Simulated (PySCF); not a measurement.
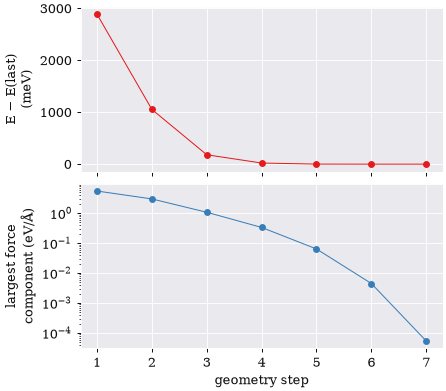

History of a geometry optimisation. The start has point group D4h, which is kept. A held symmetry can leave a saddle point.

CI4 molecule; PySCF 2.14.0, RKS-based B3LYP, C def2-SVP, I def2-SVP with ECP28; non-relativistic Hamiltonian with scalar-relativistic core potentials; density fitting.

How did it end, and what did it gain?

Answer. The optimisation met its thresholds at geometry 7, counting the start as the first. The energy fell by about 2900 meV from the first step to the last. The largest force component goes from about 5.5 eV/Å at the start to 5 × 10⁻⁵ eV/Å at the end.

By which step was nine tenths of the energy gained?

Answer. By step 3 of 7.

Timing: the PySCF run behind this (5 atoms in its input) took 40 s of wall time on 2 threads of Intel Xeon 6975P-C (Granite Rapids). The host was shared with other jobs.
